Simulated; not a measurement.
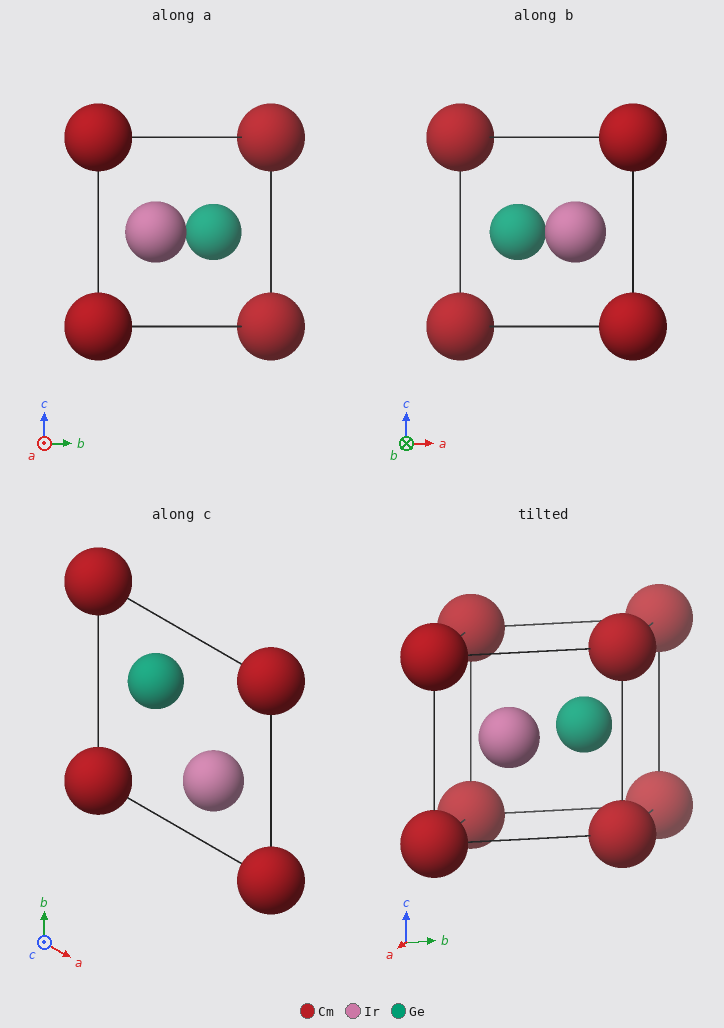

The figure gives a spheres-only picture of the atoms, viewed along the a axis, along the b axis, along the c axis and slightly off an axis. Atoms at the boundary of the conventional unit cell (the box) are drawn once for each face, edge or corner they touch.

Lattice parameters: a = 4.277 Å, b = 4.277 Å, c = 4.055 Å, α = 90.00°, β = 90.00°, γ = 120.00°. Put a along x and b in the xy plane.

Question: From the views, write a POSCAR file.

Answer:
```
Cm Ir Ge
1.0
     4.277    0.000    0.000
    -2.138    3.704    0.000
     0.000    0.000    4.055
Cm Ir Ge
1 1 1
Direct
  0.0000 0.0000 0.0000
  0.6667 0.3333 0.5000
  0.3333 0.6667 0.5000
```

The cell started as a structure type filled with these elements by a generator (whether the compound takes this form wasn't checked). It was relaxed with DFT PBEsol, scalar-relativistic, plane waves, PAW under a constraint or pressure on the cell, so some stress remains.

At this level of theory the cell isn't at rest (stretched, at -6 GPa), so its distances can differ from those at equilibrium, the more so the softer the solid.

The PBEsol fixed-volume relaxation behind this (3 atoms in its input) needed 21 s of wall time on 4 threads (processor not recorded). The program was a development build.
